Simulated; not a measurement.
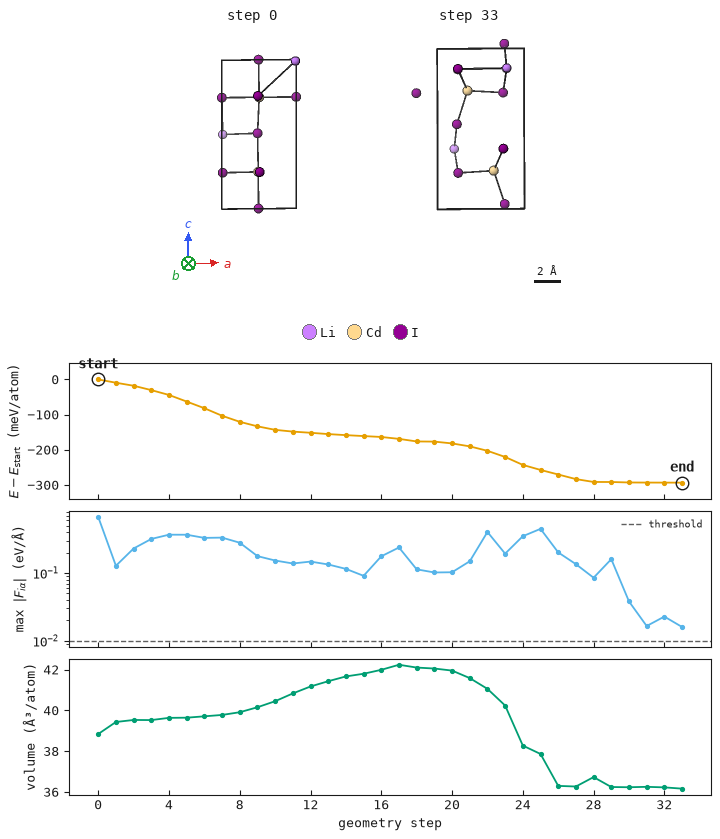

First and last geometry of a relaxation of crystalline LiCdI3 (built on the KZnF3-221 type type), with the history of the run. Style: ball-and-stick. Shown: the cell of the calculation, reduced to other axes, along the b axis. Lengths and directions refer to the drawn axes.

Case: shaken.

Method: DFT, PBEsol, plane waves, PAW. Set-up: plane-wave cutoff 420 eV; k-point mesh 4 × 4 × 2; occupations fermi dirac; smearing width 0.05 eV; no spin polarisation; cell and atoms relaxed; force threshold 0.01 eV/Å; at most 120 steps.

Read the history and describe the run.

Answer. The run was cut off at its time limit before the relaxation converged, so the last structure is only a point on the way. An I atom moves most relative to the cell: 2.31 Å along [2 0 1]. Largest moves by element: I 2.31 Å, Li 1.97 Å, Cd 1.07 Å. The drawn cell changes as follows: a 5.775 → 6.742 Å (+16.7 %), b 5.818 → 4.306 Å (−26.0 %), c 11.567 → 12.457 Å (+7.7 %), α 88.6° → 89.9°, β 89.4° → 89.8°, γ 89.2° → 90.1°; the volume changes by −6.9 %. Some distances before and after: Cd–I 2.922 → 4.639 Å, I–Li 3.945 → 5.557 Å, Cd–I 3.002 → 4.605 Å, I–Li 4.183 → 2.861 Å. New bonds form: I–Li (4.00 → 2.89 Å), I–Li (4.01 → 2.85 Å), I–Li (4.03 → 2.91 Å), I–Li (4.06 → 2.87 Å). Bonds break: Cd–I (2.90 → 3.98 Å), Cd–I (2.92 → 4.64 Å), Cd–I (3.00 → 4.60 Å), Cd–I (3.01 → 3.98 Å). Bond angles that change, for instance: I–Cd–I 175.6° → 98.9°, Cd–I–Cd 175.6° → 98.9°, I–Cd–I 174.5° → 99.0°. The space group stays P1 (No. 1). Over 33 geometry steps the energy falls by 293 meV per atom. The largest force component goes from 0.67 to 0.016 eV/Å. The pressure goes from 0.51 to −0.01 GPa. Cost: 25 min on 2 threads of Intel(R) Xeon(R) Processor @ 2.50GHz (Skylake/Cascade Lake), with other jobs on the host, peak memory 1.1 GiB.
